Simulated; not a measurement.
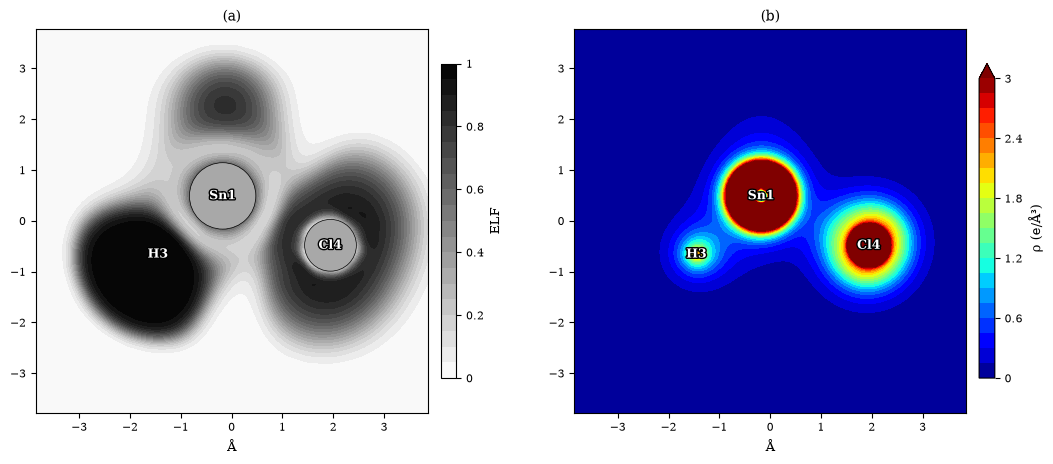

*ClH₃Sn. (a) electron localisation function; (b) electron density on the plane of atoms H3, Sn1 and Cl4. Grey discs cover the atomic cores in the ELF map.*

Core potentials replace the inner electrons of Sn; not at a stationary point (largest force 1.8 eV/Å).

These are results of an electronic-structure code, RKS PBE0-D4/def2-mTZVP, not measurements.

```xyz
5

Sn    0.1351   -0.0592    0.0957
H     0.7304    0.0617    1.6975
H     1.8437    0.0618    0.1232
Cl   -0.9154    1.8884   -0.6472
H    -0.6899   -1.4060   -0.4879
```

Q: Describe what can be read from this map.

A:
- The plane passes through Sn, H and Cl nuclei.
- Sn–Cl (2.33 Å): ρ is about 0.59 e/Å³ halfway; the ELF peaks at about 0.85 in the valence shell of Cl, 0.8 Å from its nucleus, and drops to about 0.15 between the two atoms.
- Sn–H (1.71 Å): ρ is about 1.1 e/Å³ halfway; the ELF climbs to about 1 towards the hydrogen.
- The ELF also peaks beside Cl4, away from the bonds: lone-pair regions.

The PBE0-D4/def2-mTZVP relaxation behind this (5 atoms in its input) took 19 s of wall time on one thread of Arm Neoverse V1, with a peak memory of 0.14 GiB. The host was shared with other jobs. The program was a development build.
